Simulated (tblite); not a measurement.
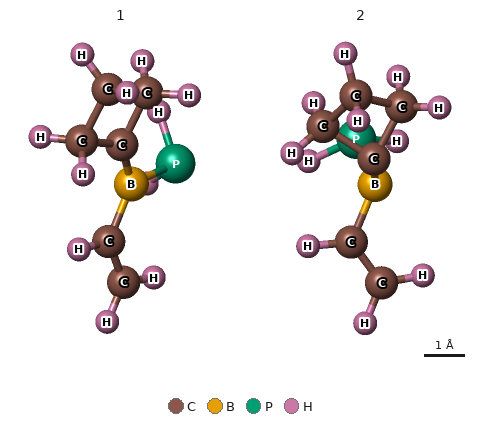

Two geometries of C6H11BP (multiplicity 2), drawn at one scale. One is the start of a relaxation, the other its converged end. A ball-and-stick model, seen from a free direction.

Computed with GFN2-xTB geometry optimisation, gas phase (tblite). 

Q: Which geometry has the lower energy?

A: Structure 1 is the relaxed one. The largest move after the best rigid fit is that of an H atom, 2.62 Å. Largest moves by element: H 2.62 Å, P 1.61 Å, C 0.63 Å, B 0.13 Å. Near-neighbour distances that change, for instance: H–P 1.471 → 1.386 Å, B–C 1.558 → 1.485 Å, B–P 1.945 → 1.910 Å, C–H 1.120 → 1.092 Å. Bond angles that change, for instance: B–C–C 110.1° → 133.4°, B–C–C 119.4° → 134.8°, H–C–H 117.8° → 107.6°. After 163 geometry steps the energy has fallen by 66.6 kcal/mol.

The GFN2-xTB geometry optimisation behind this (19 atoms in its input) took 1.3 s of wall time on one thread of Arm Neoverse V1, with a peak memory of 0.18 GiB. The host was shared with other jobs, which can slow a run.
